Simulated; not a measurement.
## GeBH$_{4}$: single-point calculation

The run: single-point calculation of GeBH$_{4}$, multiplicity 2. Method and program: PBE/def2-TZVPP, UKS.

The geometry was optimised with PBE0/def2-SVP.

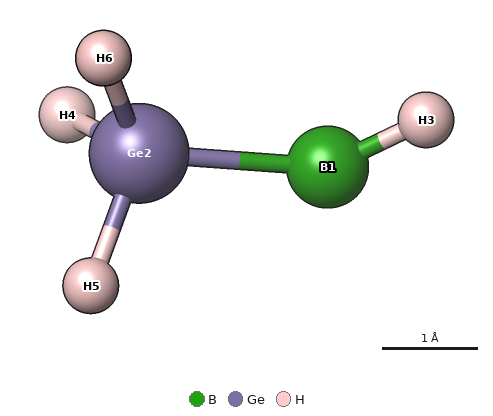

Fig. 1: The structure (ball-and-stick view, seen at a tilt; atoms are numbered from 1 in the order of the input). Sticks mark near contacts. Bond lengths as drawn: B–Ge 2.04 Å, B–H 1.21 Å and Ge–H 1.54 to 1.55 Å.

**Input file**
```yaml
crystal:
  periodic: [false, false, false]
  atoms:
    - symbol: B
      position_ang: [0.094971, -1.166155, 0.263573]
    - symbol: Ge
      position_ang: [0.067673, 0.821278, -0.189519]
    - symbol: H
      position_ang: [0.914957, -2.012150, 0.517702]
    - symbol: H
      position_ang: [-0.606513, 0.997134, -1.565335]
    - symbol: H
      position_ang: [-0.806992, 1.548159, 0.851942]
    - symbol: H
      position_ang: [1.441604, 1.528335, -0.236863]
basis:
  gaussian:
    orbitals: def2-TZVPP
magnetization:
  spin_polarized: true
  initial_magnetization: 1
hamiltonian:
  xc: pbe
```

Run on 1 thread of Arm Neoverse V2, 24 GiB of memory available, shared host.

Command:
```bash
dft run run.yaml --threads 1 --pin off --max-ram 3480MiB --events-out events.jsonl --progress --plain --runs-dir runs
```

**Log**
```
Functional definition: PBE
  name "PBE"
  parameter kappa = 0.804
  parameter beta = 0.06672455060314922
  exchange = pbe_x(kappa = kappa, mu = beta*pi^2/3)
  correlation = pbe_c(beta = beta)
763 factors; their error is unknown
mean field evaluation 1: about -57245.1918 eV, gradient 2.0e1 eV
mean field evaluation 2: about -57245.6325 eV, gradient 2.1e1 eV
mean field evaluation 4: about -57246.6066 eV, gradient 5.2e-1 eV
mean field evaluation 8: about -57246.5927 eV, gradient 1.6e-1 eV
mean field evaluation 16: about -57246.5928 eV, gradient 1.2e-5 eV
mean field -57246.59279493 eV, -2103.7734820793 hartree, gradient 1.2e-5 eV, S^2 0.753126; 3 other end points of the search recorded, 0 dependent functions left out
reference -57246.59283660 eV, -2103.7734836109 hartree; 21, 20 occupied and 114, 115 virtual orbitals, 763 factors
Total energy: -57246.59283660 eV, -2103.7734836109 hartree
```

**Key numbers**

| quantity | value |
| --- | --- |
| outcome | converged |
| total energy | −2103.773484 hartree |
| basis functions | 135 |
| ⟨S²⟩ | 0.753 |
| SCF solution under orbital rotations | stable |
| wall time | 4.8 s |
| peak memory | 0.2 GiB |
